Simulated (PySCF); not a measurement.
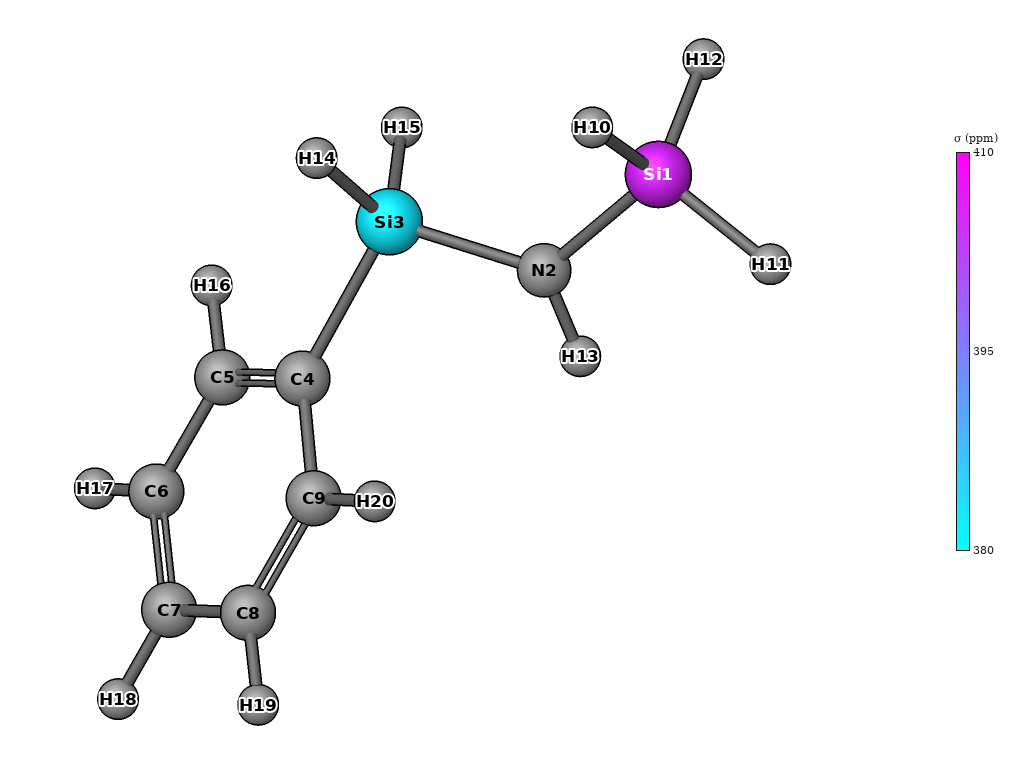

Atoms are coloured by their isotropic NMR shieldings (Si only, the others grey). The computed structure is the end point of a GFN2-xTB optimisation. No frequency run is at hand to confirm it as a minimum. Method: GIAO PBE0/pcSseg-1 NMR shielding, non-relativistic, gas phase (PySCF 2.14.0).

Give the isotropic NMR shieldings of the Si atoms atom by atom.

| atom | σ (ppm) |
| --- | --- |
| Si1 | 405.5 |
| Si3 | 382.3 |

The geometry is semi-empirical. Around Si such bond lengths and angles can be off by a tenth of an ångström or more and by several degrees, and values that hang on the shape move with them.

Timing: the PBE0/pcSseg-1 NMR shielding run behind this (20 atoms in its input) took 48 s on one thread of Arm Neoverse V2, with a peak memory of 0.93 GiB. The host was shared with other jobs.
